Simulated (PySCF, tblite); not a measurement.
# C₈H₁₈O: changes of charge, electronic excitations, part 2 of 4

tblite 0.8.0 and PySCF 2.14.0. Atoms count from 0.

### Step 7. Geometry optimisation with GFN2-xTB

This step treats C₈H₁₈O+ (doublet), labelled `CC(C)(C)[O+]C(C)(C)C` (the label fixes atoms and charge, not where charge and spin sit).

What the job is given:

```
{"job": {"kind": "relax", "xc": "GFN2-xTB", "basis": "xTB"}, "charge": 1, "multiplicity": 2}
C      1.301300     0.836900    -1.297200
C      1.273000    -0.017100    -0.057600
C      1.682400     0.801200     1.196200
C      2.302600    -1.135200    -0.224400
O      0.069300    -0.745100     0.193000
C     -1.270200    -0.245900     0.094100
C     -1.477900     1.097400     0.801500
C     -1.724600    -0.151000    -1.345900
C     -2.050500    -1.335000     0.822400
H      0.573800     1.682800    -1.212700
H      1.021500     0.244600    -2.187200
H      2.281000     1.259300    -1.444000
H      1.546100     0.201500     2.118600
H      2.720300     1.135300     1.110500
H      1.036300     1.723900     1.302700
H      3.312100    -0.748400    -0.334700
H      2.034500    -1.768200    -1.064000
H      2.301900    -1.800900     0.687000
H     -2.551900     1.347500     0.805600
H     -1.147800     1.039900     1.871300
H     -0.950600     1.930300     0.328900
H     -1.286700     0.684700    -1.894600
H     -2.816900    -0.013600    -1.364900
H     -1.496400    -1.105900    -1.883100
H     -3.133800    -1.090400     0.824400
H     -1.735400    -1.421200     1.872200
H     -1.899200    -2.289700     0.326700
```

Log:

```text
step      E/eV     max force
  0    -813.39580    1.739
  1    -813.62210    0.667
  2    -813.64753    0.227
  3    -813.65566    0.212
  4    -813.66329    0.136
  5    -813.66651    0.123
  6    -813.67012    0.122
  7    -813.67285    0.132
  8    -813.67506    0.100
  9    -813.67680    0.085
 10    -813.67865    0.111
 11    -813.68060    0.113
 12    -813.68248    0.085
 13    -813.68404    0.084
 14    -813.68533    0.076
 15    -813.68649    0.093
 16    -813.68743    0.066
 17    -813.68805    0.043
 18    -813.68843    0.036
 19    -813.68872    0.048
 20    -813.68901    0.039
 21    -813.68932    0.041
 22    -813.68974    0.044
 23    -813.69036    0.066
 24    -813.69130    0.086
 25    -813.69245    0.079
 26    -813.69347    0.074
 27    -813.69426    0.052
 28    -813.69494    0.071
 29    -813.69575    0.080
 30    -813.69694    0.109
 31    -813.69847    0.120
 32    -813.69995    0.077
 33    -813.70108    0.073
 34    -813.70201    0.086
 35    -813.70306    0.124
 36    -813.70425    0.123
 37    -813.70544    0.081
 38    -813.70657    0.080
 39    -813.70784    0.091
 40    -813.70946    0.134
 41    -813.71119    0.144
 42    -813.71236    0.131
 43    -813.71334    0.075
 44    -813.71397    0.067
 45    -813.71503    0.086
 46    -813.71600    0.113
 47    -813.71735    0.122
 48    -813.71842    0.078
 49    -813.71937    0.060
 50    -813.72020    0.071
 51    -813.72109    0.097
 52    -813.72207    0.082
 53    -813.72317    0.059
 54    -813.72444    0.070
 55    -813.72587    0.100
 56    -813.72717    0.105
 57    -813.72805    0.063
 58    -813.72851    0.043
 59    -813.72881    0.045
 60    -813.72909    0.039
 61    -813.72935    0.055
 62    -813.72964    0.036
 63    -813.73006    0.050
 64    -813.73049    0.073
 65    -813.73106    0.071
 66    -813.73156    0.040
 67    -813.73198    0.041
 68    -813.73240    0.046
 69    -813.73288    0.064
 70    -813.73339    0.057
 71    -813.73383    0.040
 72    -813.73417    0.037
 73    -813.73447    0.041
 74    -813.73471    0.037
 75    -813.73492    0.038
 76    -813.73514    0.031
 77    -813.73547    0.046
 78    -813.73583    0.060
 79    -813.73620    0.053
 80    -813.73652    0.034
 81    -813.73683    0.035
 82    -813.73711    0.040
 83    -813.73733    0.033
 84    -813.73745    0.022
 85    -813.73754    0.023
 86    -813.73767    0.032
 87    -813.73788    0.051
 88    -813.73818    0.058
 89    -813.73849    0.041
 90    -813.73872    0.034
 91    -813.73893    0.039
 92    -813.73919    0.049
 93    -813.73956    0.063
 94    -813.73997    0.054
 95    -813.74027    0.028
 96    -813.74043    0.024
 97    -813.74052    0.020
 98    -813.74062    0.020
 99    -813.74075    0.023
100    -813.74089    0.037
101    -813.74107    0.027
102    -813.74130    0.031
103    -813.74158    0.037
104    -813.74187    0.036
105    -813.74218    0.034
106    -813.74245    0.033
107    -813.74270    0.030
108    -813.74294    0.040
109    -813.74320    0.040
110    -813.74345    0.040
111    -813.74366    0.026
112    -813.74381    0.020
113    -813.74395    0.031
114    -813.74411    0.033
115    -813.74433    0.024
116    -813.74452    0.027
117    -813.74472    0.026
118    -813.74490    0.026
119    -813.74508    0.026
120    -813.74522    0.022
121    -813.74531    0.016
122    -813.74536    0.012
123    -813.74538    0.012
124    -813.74541    0.011
125    -813.74543    0.014
126    -813.74546    0.015
127    -813.74549    0.020
128    -813.74552    0.017
129    -813.74555    0.012
130    -813.74560    0.015
131    -813.74564    0.016
132    -813.74569    0.017
133    -813.74572    0.011
134    -813.74574    0.009
```

Step by step: (not every step is listed)

```tsv
step	energy from step 0 (eV)	largest force (eV/Å)
0	0.0000	1.7392
1	-0.2263	0.6667
2	-0.2517	0.2268
3	-0.2599	0.2119
4	-0.2675	0.1356
5	-0.2707	0.1234
6	-0.2743	0.1216
7	-0.2771	0.1320
8	-0.2793	0.0999
20	-0.2932	0.0386
32	-0.3041	0.0769
44	-0.3182	0.0670
56	-0.3314	0.1054
68	-0.3366	0.0457
80	-0.3407	0.0338
92	-0.3434	0.0486
104	-0.3461	0.0364
116	-0.3487	0.0267
128	-0.3497	0.0170
129	-0.3497	0.0121
130	-0.3498	0.0154
131	-0.3498	0.0161
132	-0.3499	0.0166
133	-0.3499	0.0112
134	-0.3499	0.0086
```

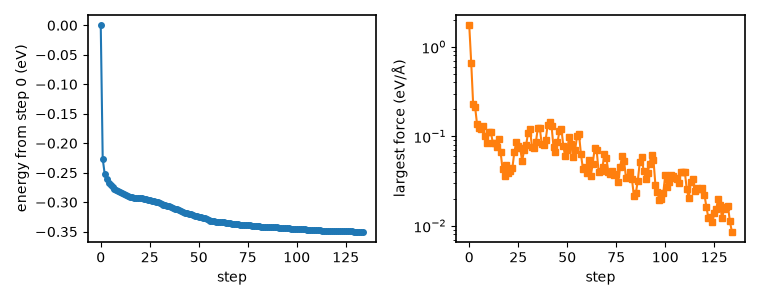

Energy and force, step by step.

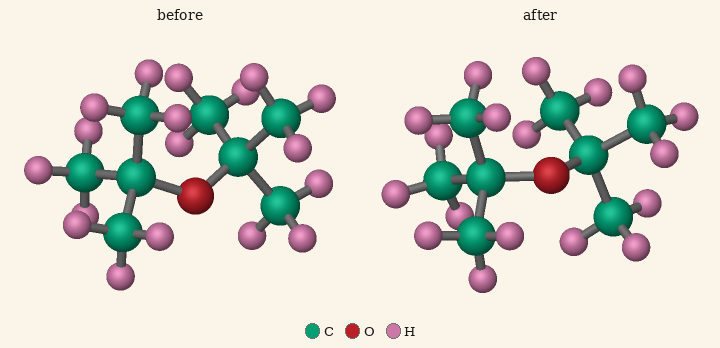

The geometry before (left) and after (right).

Distances of close pairs at the start and the end, largest changes first:

```tsv
bond	before (Å)	after (Å)	change (Å)
C2–H14	1.131	1.088	-0.044
C3–H17	1.129	1.086	-0.043
O4–C5	1.433	1.394	-0.039
C6–H19	1.121	1.086	-0.035
C1–O4	1.429	1.394	-0.035
C1–C3	1.529	1.563	+0.034
C7–H23	1.119	1.087	-0.032
C5–C6	1.532	1.564	+0.032
```

The end geometry stands in the next job.

### Step 8. Infrared spectrum with GFN2-xTB

What the job is given:

```
{"job": {"kind": "ir", "xc": "GFN2-xTB", "basis": "xTB"}, "charge": 1, "multiplicity": 2}
C      1.294532     1.009877    -1.180300
C      1.271577     0.108549     0.043171
C      2.079895     0.732487     1.204522
C      1.955626    -1.257366    -0.287989
O      0.043333    -0.211483     0.619614
C     -1.265932    -0.171362     0.142579
C     -1.890905     1.151930     0.694546
C     -1.490923    -0.254300    -1.360172
C     -1.971683    -1.332440     0.874387
H      0.696626     1.903438    -1.017747
H      0.952692     0.514173    -2.084544
H      2.322714     1.319170    -1.351741
H      1.984228     0.131062     2.104344
H      3.128367     0.800730     0.934483
H      1.691462     1.727184     1.412495
H      2.967005    -1.062631    -0.630197
H      1.395661    -1.766182    -1.067850
H      1.984930    -1.885071     0.597603
H     -2.940416     1.175697     0.419260
H     -1.795859     1.184933     1.775611
H     -1.379857     2.008014     0.263253
H     -1.258975     0.670046    -1.881642
H     -2.543656    -0.465247    -1.532319
H     -0.908668    -1.064345    -1.792829
H     -3.047551    -1.246360     0.764260
H     -1.722908    -1.326126     1.932140
H     -1.637017    -2.276711     0.449862
```

Log:

```text
mode    cm-1     km/mol
  1      35.0      4.58
  2      56.4      0.79
  3     166.5      0.37
  4     178.8      0.41
  5     200.4      0.27
  6     231.0      0.14
  7     231.7      0.49
  8     249.3      0.45
  9     257.2      0.10
 10     274.1      3.75
 11     279.8      0.54
 12     312.1      1.76
 13     316.6      1.37
 14     351.9      0.39
 15     377.6     31.65
 16     403.0      0.53
 17     434.4      0.15
 18     480.8     35.81
 19     568.1      1.07
 20     737.2      4.02
 21     785.6     35.22
 22     858.0      2.32
 23     894.8     38.02
 24     897.7     20.48
 25     924.2     34.50
 26     936.2      3.70
 27     949.8      2.77
 28     952.3      0.92
 29     958.9      1.51
 30     963.2    169.05
 31     980.6     22.30
 32    1001.3      2.65
 33    1005.0      4.18
 34    1065.1     44.82
 35    1076.9      6.92
 36    1107.3     18.79
 37    1149.0      0.52
 38    1216.0     96.25
 39    1237.8     47.92
 40    1351.5      0.23
 41    1355.0     16.81
 42    1372.4     11.24
 43    1373.4     65.50
 44    1402.3     19.66
 45    1403.4     23.23
 46    1422.7      5.06
 47    1424.2      5.57
 48    1432.6     28.49
 49    1434.6     85.74
 50    1446.1     14.34
 51    1451.5      0.27
 52    1453.9      7.92
 53    1457.5      0.28
 54    1464.4     67.17
 55    1466.2      2.76
 56    1471.8      6.58
 57    1492.1      4.02
 58    3033.0      6.85
 59    3034.3      6.64
 60    3041.0     18.21
 61    3044.5      0.23
 62    3046.3      3.53
 63    3046.7      1.83
 64    3049.0      2.96
 65    3051.1      4.79
 66    3056.3      1.37
 67    3057.1      7.08
 68    3057.8      0.32
 69    3060.2      6.11
 70    3060.5      3.45
 71    3060.7      5.25
 72    3066.2      0.48
 73    3067.3      0.58
 74    3070.7      0.65
 75    3071.1      0.48
ZPE 632.529  H(298)-E 668.267  G(298)-E 535.824 kJ/mol  S 444.22 J/(mol K)
```

Which atoms move in the most intense modes:

```tsv
cm⁻¹	km/mol	atoms
895	38.0	C1 22 %, C2 17 %, H10 13 %, C3 10 %
963	169.1	O4 28 %
1065	44.8	
1216	96.2	C5 40 %, C1 15 %
1238	47.9	C1 44 %, C5 17 %
1373	65.5	H25 18 %, H24 13 %, H26 13 %
1435	85.7	H26 14 %, H18 12 %, H24 10 %
1464	67.2	H11 21 %, H22 18 %, H10 10 %
```

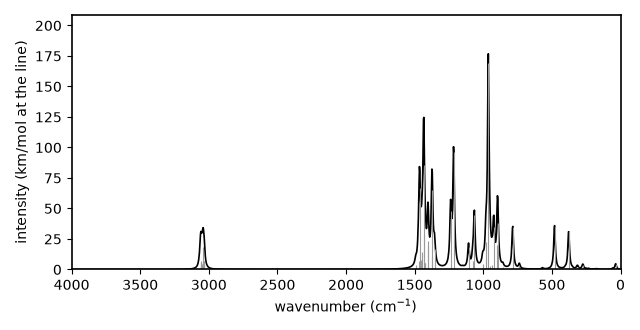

The infrared spectrum from these modes, unscaled. Lines are broadened to a width of 14 cm⁻¹ (Lorentzian).

### Step 9. Relaxing the molecule at PBE0-D3(BJ)/def2-SVP

This step treats C₈H₁₈O+ (doublet), labelled `CC(C)(C)[O+]C(C)(C)C` (the label fixes atoms and charge, not where charge and spin sit).

Settings changed since step 8:

```diff
@@ -1,2 +1,2 @@
-{"job": {"kind": "ir", "xc": "GFN2-xTB", "basis": "xTB"}, "charge": 1, "multiplicity": 2}
+{"job": {"xc": "PBE0", "basis": "def2-SVP", "d3": "d3bj", "grid": 1, "kind": "geom"}, "charge": 1, "multiplicity": 2}
 C      1.294532     1.009877    -1.180300
```

Log:

```text
step   0  E = -389.86240835  max force = 0.026439
step   1  E = -389.86731099  max force = 0.003424
step   2  E = -389.86749554  max force = 0.001174
step   3  E = -389.86752333  max force = 0.000351
step   4  E = -389.86753338  max force = 0.000296
optimisation converged
```

It took 3.8 min on 1 thread of Arm Neoverse V1, shared host; peak memory 1.2 GiB.

Along the way:

```tsv
step	energy from step 0 (eV)	largest force component (eV/Å)
0	0.0000	1.3595
1	-0.1334	0.1761
2	-0.1384	0.0604
3	-0.1392	0.0180
4	-0.1395	0.0152
```

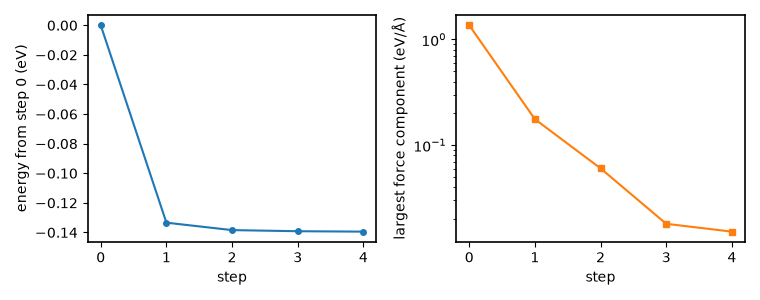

Energy and largest force along the relaxation.

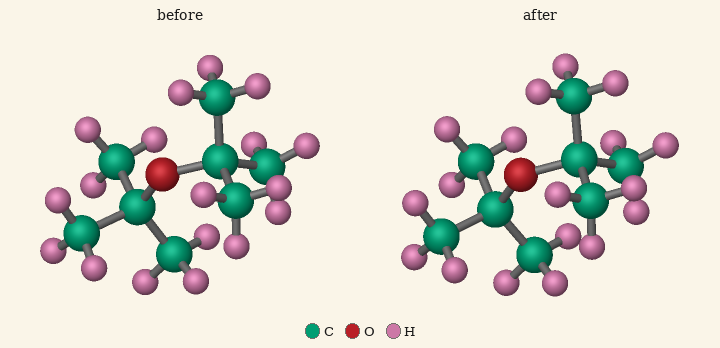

The geometry before (left) and after (right).

Distances of close pairs at the start and the end, largest changes first:

```tsv
bond	before (Å)	after (Å)	change (Å)
C1–O4	1.394	1.427	+0.033
O4–C5	1.394	1.427	+0.033
C1–C2	1.546	1.530	-0.017
C6–H18	1.085	1.101	+0.015
C3–H15	1.085	1.101	+0.015
C5–C8	1.543	1.528	-0.015
C2–H13	1.085	1.098	+0.014
C8–H24	1.085	1.098	+0.013
```

The end geometry stands in the next job.

```tsv
at the end point	value
point group (found at 0.08 Å tolerance)	C1
rotational constants (GHz, main isotopes)	2.260, 1.101, 1.101
⟨S²⟩	0.754
```

### Step 10. Single point (C₈H₁₈O): wB97X-D3(BJ)/ma-def2-SVP

Geometry: PBE0-D3(BJ)/def2-SVP, that of another charge or spin state.

What the job is given:

```
{"job": {"kind": "sp", "xc": "wB97X", "basis": "ma-def2-SVP", "d3": "d3bj", "grid": 2}, "charge": 0, "multiplicity": 1}
C      1.310969     1.021976    -1.166556
C      1.306261     0.138107     0.064127
C      2.052422     0.770742     1.240270
C      1.899547    -1.271867    -0.234314
O      0.031222    -0.199224     0.609549
C     -1.305665    -0.190742     0.109920
C     -1.850330     1.146399     0.698372
C     -1.466543    -0.248507    -1.396563
C     -1.969956    -1.373292     0.813979
H      0.730936     1.941418    -1.005809
H      0.958794     0.515349    -2.071652
H      2.353313     1.321931    -1.344052
H      1.988222     0.140157     2.136657
H      3.109399     0.890264     0.966081
H      1.634079     1.761688     1.466656
H      2.931574    -1.093862    -0.573057
H      1.339681    -1.775437    -1.032788
H      1.916756    -1.896107     0.667674
H     -2.918680     1.171902     0.434434
H     -1.746588     1.171597     1.790300
H     -1.347266     2.012268     0.249534
H     -1.188086     0.680708    -1.905059
H     -2.531948    -0.426358    -1.599705
H     -0.907742    -1.090762    -1.828065
H     -3.053687    -1.329760     0.640416
H     -1.783682    -1.345530     1.895660
H     -1.587718    -2.320763     0.408375
```

Log:

```text
coarse grid: 20936 points
cycle   1  E = -390.6906469218  dE =  1.098e+00  |g| = 6.447e-01  |ddm| = 7.248e+00
cycle   2  E = -390.7031416948  dE = -1.249e-02  |g| = 6.629e-01  |ddm| = 1.604e+00
cycle   3  E = -390.7812042224  dE = -7.806e-02  |g| = 6.667e-02  |ddm| = 8.369e-01
cycle   4  E = -390.7821207003  dE = -9.165e-04  |g| = 2.737e-02  |ddm| = 1.694e-01
cycle   5  E = -390.7823076483  dE = -1.869e-04  |g| = 3.968e-03  |ddm| = 8.443e-02
cycle   6  E = -390.7823121247  dE = -4.476e-06  |g| = 9.630e-04  |ddm| = 2.177e-02
final grid: 197568 points
cycle   7  E = -390.8404117449  dE = -4.138e-05  |g| = 6.177e-03  |ddm| = 1.181e-01
cycle   8  E = -390.8404115159  dE =  2.290e-07  |g| = 6.749e-03  |ddm| = 2.448e-02
cycle   9  E = -390.8404195212  dE = -8.005e-06  |g| = 3.959e-04  |ddm| = 6.560e-03
cycle  10  E = -390.8404195614  dE = -4.016e-08  |g| = 2.089e-04  |ddm| = 2.629e-03
cycle  11  E = -390.8404195736  dE = -1.222e-08  |g| = 2.175e-05  |ddm| = 1.092e-03
cycle  12  E = -390.8404195739  dE = -2.557e-10  |g| = 9.025e-06  |ddm| = 1.815e-04
converged SCF energy = -390.8404195739
```

It took 30 s on 1 thread of Arm Neoverse V1, shared host; peak memory 1.2 GiB.

### Step 11. Single point (C8H18O+ (doublet), CC(C)(C)[O+]C(C)(C)C): wB97X-D3(BJ)/ma-def2-SVP

Geometry: PBE0-D3(BJ)/def2-SVP.

Settings changed since step 10:

```diff
@@ -1,2 +1,2 @@
-{"job": {"kind": "sp", "xc": "wB97X", "basis": "ma-def2-SVP", "d3": "d3bj", "grid": 2}, "charge": 0, "multiplicity": 1}
+{"job": {"kind": "sp", "xc": "wB97X", "basis": "ma-def2-SVP", "d3": "d3bj", "grid": 2}, "charge": 1, "multiplicity": 2}
 C      1.310969     1.021976    -1.166556
```

Log:

```text
final grid: 197568 points
cycle   1  E = -390.4311867858  dE =  1.177e-02  |g| = 4.861e-01  |ddm| = 1.424e+00
cycle   2  E = -390.3864296530  dE =  4.476e-02  |g| = 5.996e-01  |ddm| = 1.375e+00
cycle   3  E = -390.5257740000  dE = -1.393e-01  |g| = 3.461e-02  |ddm| = 6.843e-01
cycle   4  E = -390.5265900641  dE = -8.161e-04  |g| = 1.928e-02  |ddm| = 8.114e-02
cycle   5  E = -390.5269145810  dE = -3.245e-04  |g| = 7.281e-03  |ddm| = 3.476e-02
cycle   6  E = -390.5270273471  dE = -1.128e-04  |g| = 3.027e-03  |ddm| = 2.862e-02
cycle   7  E = -390.5270445875  dE = -1.724e-05  |g| = 7.458e-04  |ddm| = 1.216e-02
cycle   8  E = -390.5270459277  dE = -1.340e-06  |g| = 2.518e-04  |ddm| = 3.268e-03
cycle   9  E = -390.5270460755  dE = -1.479e-07  |g| = 1.118e-04  |ddm| = 8.887e-04
cycle  10  E = -390.5270461107  dE = -3.521e-08  |g| = 3.695e-05  |ddm| = 4.532e-04
cycle  11  E = -390.5270461149  dE = -4.189e-09  |g| = 1.569e-05  |ddm| = 1.541e-04
converged SCF energy = -390.5270461149
```

It took 56 s on 1 thread of Arm Neoverse V1, shared host; peak memory 1.6 GiB.

### Step 12. Single point (C₈H₁₈O): wB97X-D3(BJ)/ma-def2-SVP in N,N-dimethylformamide

Geometry: PBE0-D3(BJ)/def2-SVP.

What the job is given:

```
{"job": {"kind": "sp", "xc": "wB97X", "basis": "ma-def2-SVP", "d3": "d3bj", "grid": 2, "solvent": "N,N-dimethylformamide"}, "charge": 0, "multiplicity": 1}
C      1.285071     0.843008    -1.291938
C      1.283721    -0.025769    -0.034548
C      1.664981     0.808778     1.192987
C      2.305078    -1.149867    -0.203829
O      0.072517    -0.741239     0.181695
C     -1.259206    -0.244165     0.102902
C     -1.478288     1.091609     0.812488
C     -1.736031    -0.160024    -1.350964
C     -2.059552    -1.328145     0.823645
H      0.583168     1.685485    -1.218050
H      1.028407     0.248520    -2.180296
H      2.289490     1.265978    -1.443923
H      1.557233     0.199128     2.102018
H      2.712862     1.137201     1.119350
H      1.043800     1.706975     1.302187
H      3.318518    -0.750297    -0.355723
H      2.033317    -1.774340    -1.067026
H      2.305389    -1.789469     0.690521
H     -2.549838     1.341644     0.797200
H     -1.157145     1.037024     1.862407
H     -0.943045     1.917736     0.323819
H     -1.283711     0.679784    -1.893822
H     -2.828232    -0.028846    -1.386749
H     -1.482415    -1.091409    -1.878030
H     -3.135382    -1.099114     0.821267
H     -1.715138    -1.418093     1.863926
H     -1.901478    -2.297275     0.328963
```

Log:

```text
final grid: 197568 points
cycle   1  E = -390.8611717033  dE = -5.904e-04  |g| = 1.464e-02  |ddm| = 3.351e-01
cycle   2  E = -390.8612181435  dE = -4.644e-05  |g| = 1.271e-02  |ddm| = 8.552e-02
cycle   3  E = -390.8612491863  dE = -3.104e-05  |g| = 2.442e-03  |ddm| = 2.020e-02
cycle   4  E = -390.8612520124  dE = -2.826e-06  |g| = 9.537e-04  |ddm| = 1.682e-02
cycle   5  E = -390.8612524077  dE = -3.952e-07  |g| = 2.326e-04  |ddm| = 6.013e-03
cycle   6  E = -390.8612524279  dE = -2.028e-08  |g| = 3.307e-05  |ddm| = 9.838e-04
cycle   7  E = -390.8612524288  dE = -8.445e-10  |g| = 8.511e-06  |ddm| = 4.513e-04
converged SCF energy = -390.8612524288
```

Wall time 28 s (1 thread of Arm Neoverse V1, shared host); peak memory 1.6 GiB.

### Step 13. Single point (C8H18O+ (doublet), CC(C)(C)[O+]C(C)(C)C): wB97X-D3(BJ)/ma-def2-SVP in N,N-dimethylformamide

Geometry: PBE0-D3(BJ)/def2-SVP.

What the job is given:

```
{"job": {"kind": "sp", "xc": "wB97X", "basis": "ma-def2-SVP", "d3": "d3bj", "grid": 2, "solvent": "N,N-dimethylformamide"}, "charge": 1, "multiplicity": 2}
C      1.310969     1.021976    -1.166556
C      1.306261     0.138107     0.064127
C      2.052422     0.770742     1.240270
C      1.899547    -1.271867    -0.234314
O      0.031222    -0.199224     0.609549
C     -1.305665    -0.190742     0.109920
C     -1.850330     1.146399     0.698372
C     -1.466543    -0.248507    -1.396563
C     -1.969956    -1.373292     0.813979
H      0.730936     1.941418    -1.005809
H      0.958794     0.515349    -2.071652
H      2.353313     1.321931    -1.344052
H      1.988222     0.140157     2.136657
H      3.109399     0.890264     0.966081
H      1.634079     1.761688     1.466656
H      2.931574    -1.093862    -0.573057
H      1.339681    -1.775437    -1.032788
H      1.916756    -1.896107     0.667674
H     -2.918680     1.171902     0.434434
H     -1.746588     1.171597     1.790300
H     -1.347266     2.012268     0.249534
H     -1.188086     0.680708    -1.905059
H     -2.531948    -0.426358    -1.599705
H     -0.907742    -1.090762    -1.828065
H     -3.053687    -1.329760     0.640416
H     -1.783682    -1.345530     1.895660
H     -1.587718    -2.320763     0.408375
```

Log:

```text
final grid: 197568 points
cycle   1  E = -390.6048120545  dE = -7.260e-04  |g| = 1.254e-02  |ddm| = 3.221e-01
cycle   2  E = -390.6048756247  dE = -6.357e-05  |g| = 8.610e-03  |ddm| = 1.004e-01
cycle   3  E = -390.6049121326  dE = -3.651e-05  |g| = 1.763e-03  |ddm| = 1.779e-02
cycle   4  E = -390.6049140658  dE = -1.933e-06  |g| = 9.927e-04  |ddm| = 1.152e-02
cycle   5  E = -390.6049147165  dE = -6.507e-07  |g| = 2.284e-04  |ddm| = 5.052e-03
cycle   6  E = -390.6049147979  dE = -8.140e-08  |g| = 9.970e-05  |ddm| = 8.313e-04
cycle   7  E = -390.6049148344  dE = -3.647e-08  |g| = 4.938e-05  |ddm| = 4.514e-04
cycle   8  E = -390.6049148442  dE = -9.847e-09  |g| = 1.787e-05  |ddm| = 2.427e-04
converged SCF energy = -390.6049148442
```

Run time: 47 s. Hardware: 1 thread of Arm Neoverse V1, shared host; peak memory 1.6 GiB.

(Continued in part 3 of 4.)
